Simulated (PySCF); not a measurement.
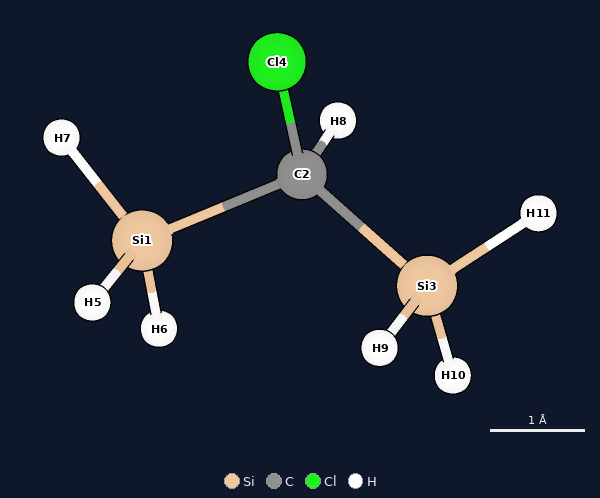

The structure as given in the input (ball-and-stick view, seen at a tilt; atoms are numbered from 1 in the order of the input).

**CH$_{7}$ClSi$_{2}$: NMR shielding calculation**

The run: NMR shielding calculation of CH$_{7}$ClSi$_{2}$. Method and program: GIAO BP86/pcSseg-1 NMR shielding, non-relativistic, gas phase (PySCF 2.14.0).

The geometry comes from this level: GFN2-xTB. Figures and captions count atoms from 1; the log counts them from 0 in places.

**The program's output**
```
coarse grid: 10304 points
cycle   1  E = -1081.4963388896  dE = -1.876e-02  |g| = 2.794e-01  |ddm| = 2.953e+00
cycle   2  E = -1081.4836142656  dE =  1.272e-02  |g| = 3.646e-01  |ddm| = 6.920e-01
cycle   3  E = -1081.5159863888  dE = -3.237e-02  |g| = 1.006e-01  |ddm| = 4.260e-01
cycle   4  E = -1081.5185197124  dE = -2.533e-03  |g| = 3.060e-02  |ddm| = 1.227e-01
cycle   5  E = -1081.5187514090  dE = -2.317e-04  |g| = 6.004e-03  |ddm| = 4.350e-02
cycle   6  E = -1081.5187621426  dE = -1.073e-05  |g| = 1.109e-03  |ddm| = 9.281e-03
cycle   7  E = -1081.5187624937  dE = -3.511e-07  |g| = 2.113e-04  |ddm| = 1.554e-03
final grid: 84416 points
cycle   8  E = -1081.5446320185  dE = -1.589e-05  |g| = 4.470e-03  |ddm| = 1.435e-02
cycle   9  E = -1081.5446304507  dE =  1.568e-06  |g| = 3.964e-03  |ddm| = 7.553e-03
cycle  10  E = -1081.5446335518  dE = -3.101e-06  |g| = 1.254e-03  |ddm| = 5.707e-03
cycle  11  E = -1081.5446339638  dE = -4.120e-07  |g| = 3.828e-04  |ddm| = 1.477e-03
cycle  12  E = -1081.5446339392  dE =  2.460e-08  |g| = 3.962e-05  |ddm| = 4.211e-04
cycle  13  E = -1081.5446339397  dE = -4.534e-10  |g| = 6.079e-06  |ddm| = 6.030e-05
```

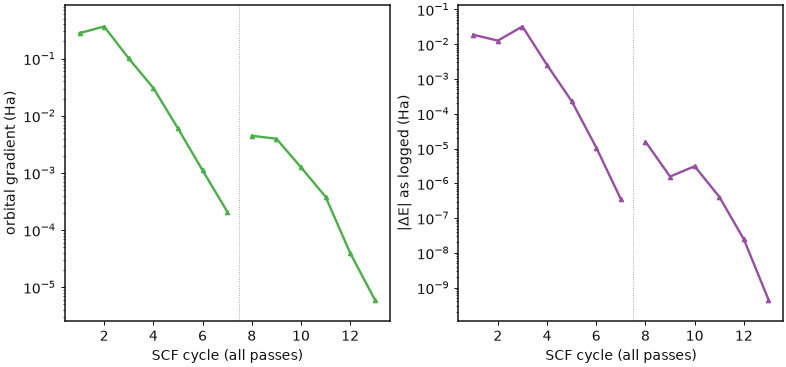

Convergence of the self-consistent field: orbital gradient and size of the energy change against the SCF cycle. The dotted line marks the change from a coarse to the final integration grid. The first 7 cycles use a coarse grid, the final grid takes over at cycle 8, and the field converges after 13 cycles in all.

```
converged SCF energy = -1081.5446339397

GIAO shielding tensors (ppm)
atom      isotropic    diamagn.    paramagn.     s11        s22        s33       span
  0 Si     397.699     880.184    -482.486    356.485    382.759    453.852     97.366
  1 C      154.213     254.473    -100.260    129.258    132.531    200.849     71.591
  2 Si     397.677     880.179    -482.502    356.501    382.692    453.839     97.338
  3 Cl     827.318    1147.387    -320.069    699.005    706.238   1076.711    377.706
  4 H       27.723      29.101      -1.379     24.544     26.515     32.109      7.565
  5 H       27.412      29.228      -1.816     23.628     25.340     33.268      9.639
  6 H       27.458      28.787      -1.328     23.866     25.747     32.761      8.895
  7 H       28.660      31.175      -2.515     24.037     27.002     34.940     10.903
  8 H       27.722      29.098      -1.377     24.544     26.513     32.107      7.563
  9 H       27.410      29.224      -1.814     23.626     25.339     33.266      9.640
 10 H       27.457      28.784      -1.327     23.866     25.746     32.760      8.894
```

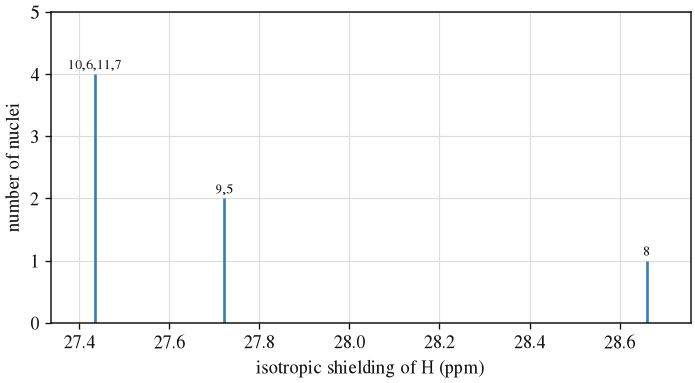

Isotropic shieldings of the hydrogen nuclei in this fixed geometry, labelled by atom number; shielding grows to the right, so chemical shift grows to the left. The least shielded is H10 (27.4 ppm), the most shielded H8 (28.7 ppm).

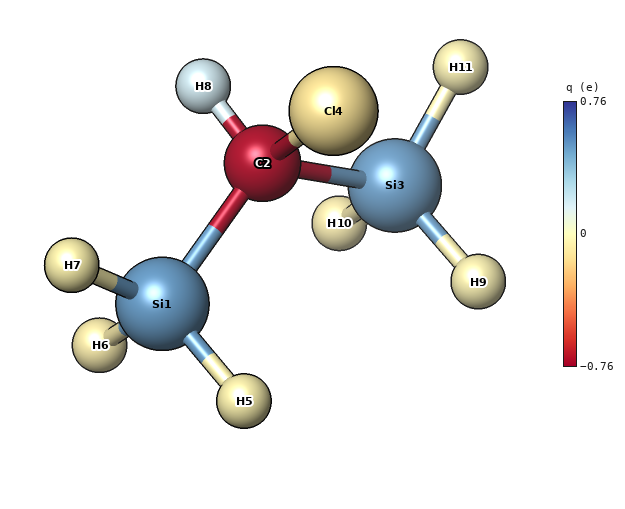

Mulliken charges, as the colour of each atom (ball-and-stick view, seen at a tilt; atoms are numbered from 1 in the order of the input; Mulliken charges depend strongly on the basis). By element: Si +0.50, C −0.72, Cl −0.12 and H −0.07 to +0.20 e.

This output came from the following input.

**Input**
```
{"job": {"kind": "nmr", "xc": "BP86", "basis": "pcSseg-1", "pop": true}, "charge": 0, "multiplicity": 1}
Si    -1.542293    -0.549280     0.310645
C     -0.144525     0.561372    -0.363146
Si     1.660759    -0.020604    -0.153842
Cl    -0.276190     2.131709     0.513535
H     -1.313804    -0.759981     1.737241
H     -1.492762    -1.814425    -0.423943
H     -2.817844     0.128449     0.086304
H     -0.336842     0.807494    -1.407819
H      1.914779    -0.224604     1.269502
H      1.811117    -1.270168    -0.901448
H      2.543031     1.012709    -0.692993
```

The first line tells a small driver script what to run in PySCF; the rest is the geometry in Å.

Launched with:
```bash
OMP_NUM_THREADS=1 python <driver script> task.json out
```

**Key numbers**

| quantity | value |
| --- | --- |
| outcome | converged |
| total energy | −1081.544634 hartree |
| HOMO | −6.81 eV |
| LUMO | −1.20 eV |
| dipole moment | 1.55 D |
| isotropic shielding, Si | 397.7 ppm |
| isotropic shielding, C | 154.2 ppm |
| isotropic shielding, Cl | 827.3 ppm |
| isotropic shielding, H | 27.4 to 28.7 ppm |
| hardware | 1 CPU thread, shared host |
| wall time | 13 s |
| peak memory | 0.55 GiB |

**Remarks**

Settings chosen away from the usual ones: BP86/pcSseg-1.

Hardware: one thread of Arm Neoverse V1. The machine was shared with other jobs.
